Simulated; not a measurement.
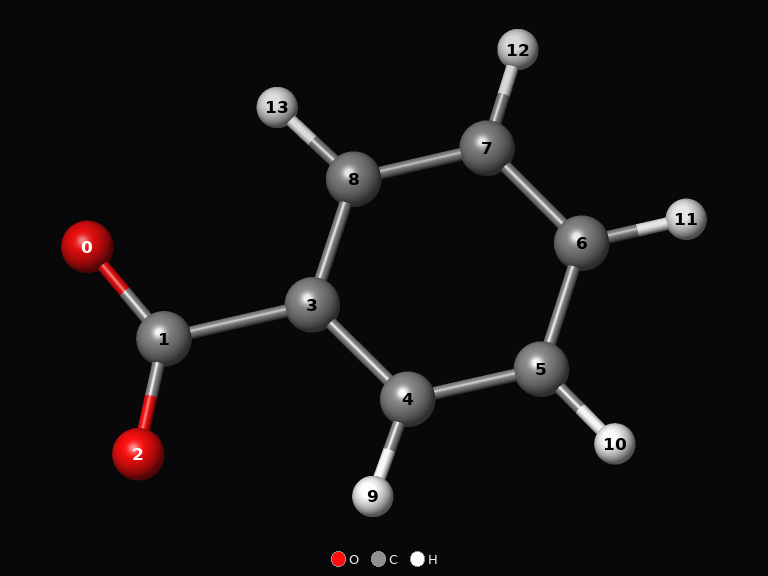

The structure as it stands in the input. Atoms are numbered from 0, in the order of the input.

Input file:

```yaml
crystal:
  periodic: [false, false, false]
  atoms:
    - {symbol: O, position_ang: [0.860983, -2.970332, 0.602878]}
    - {symbol: C, position_ang: [1.178121, -2.091008, -0.222170]}
    - {symbol: O, position_ang: [2.015099, -2.134492, -1.145246]}
    - {symbol: C, position_ang: [0.424622, -0.753508, -0.080057]}
    - {symbol: C, position_ang: [0.684967, 0.304331, -0.944663]}
    - {symbol: C, position_ang: [0.008542, 1.510106, -0.820493]}
    - {symbol: C, position_ang: [-0.943804, 1.675014, 0.177956]}
    - {symbol: C, position_ang: [-1.211213, 0.624377, 1.047264]}
    - {symbol: C, position_ang: [-0.530544, -0.578203, 0.915572]}
    - {symbol: H, position_ang: [1.434477, 0.140786, -1.711491]}
    - {symbol: H, position_ang: [0.222135, 2.327809, -1.503494]}
    - {symbol: H, position_ang: [-1.474665, 2.617174, 0.278071]}
    - {symbol: H, position_ang: [-1.954658, 0.747068, 1.830201]}
    - {symbol: H, position_ang: [-0.714062, -1.419112, 1.575670]}
basis:
  gaussian: {orbitals: "6-31G*"}
total_charge: -1
hamiltonian: {xc: {name: revPBE}, dispersion: d3bjatm}
md: {timestep: 1 fs, n_steps: 30, ensemble: nve, temperature: 700, initial_velocities: maxwell_boltzmann, seed: 889}
```

Command:

```sh
dft run in.yaml --threads 2 --pin off --events-out ev --progress --plain --max-ram 32768MiB --backend cpu
```

Output (its end):

```
mean field -11432.04578190 eV, -420.1199335660 hartree, gradient 1.6e-5 eV, S^2 0.000000; 1 other end points of the search recorded, 0 dependent functions left out
the calculation of the forces begins
reference -11432.04581344 eV, -420.1199347251 hartree; 32, 32 occupied and 113, 113 virtual orbitals, 1623 factors
md step    30: t =    30.00 fs  T =   441.1 K  F+E_penalty+E_count = -11433.05894956 eV  E_kin = 0.684142 eV  conserved = -11432.37480771 eV  (56 SCF iters, 3 dispersion substeps)
Total energy: -11433.05898111 eV, -420.1571679499 hartree
Atom 0 at     0.732730    -2.995895     0.538819 Å, force     0.271563    -0.947524     0.723051 eV/Å
Atom 1 at     1.249347    -2.132548    -0.211610 Å, force    -1.698324     1.075120    -0.459411 eV/Å
Atom 2 at     2.087640    -2.201318    -1.135845 Å, force     1.000449    -0.054799    -0.458124 eV/Å
Atom 3 at     0.473660    -0.731659    -0.089786 Å, force     0.211397    -0.661713     1.307724 eV/Å
Atom 4 at     0.656397     0.343961    -0.942702 Å, force     2.140476    -0.366408    -1.359157 eV/Å
Atom 5 at    -0.028425     1.528370    -0.808103 Å, force    -0.663557     0.874197    -0.119885 eV/Å
Atom 6 at    -1.038408     1.691296     0.146783 Å, force     1.213882    -2.121493     0.209375 eV/Å
Atom 7 at    -1.195531     0.650298     1.081689 Å, force     2.111943    -0.576397    -2.289895 eV/Å
Atom 8 at    -0.419091    -0.533995     0.986670 Å, force    -0.465028     0.385110    -0.078758 eV/Å
Atom 9 at     1.466297     0.234054    -1.724015 Å, force    -0.734523     0.031856     0.569904 eV/Å
Atom 10 at     0.176342     2.364451    -1.455635 Å, force     0.152729     0.476688    -0.738607 eV/Å
Atom 11 at    -1.765934     2.428412     0.013118 Å, force    -1.142836     1.794520     0.225578 eV/Å
Atom 12 at    -1.962211     0.729089     1.744462 Å, force    -2.432949     0.111570     2.490271 eV/Å
Atom 13 at    -0.556735    -1.360724     1.691725 Å, force     0.034777    -0.020729    -0.022065 eV/Å
Dipole moment:    -0.769834     1.366375     0.158901 e Å
```

The run converged.

Timing: a run of the calculation behind this (14 atoms in its input) took 1.9 min of wall time on 2 threads of AMD EPYC 7R13. The host was shared with other jobs. The program was a development build.
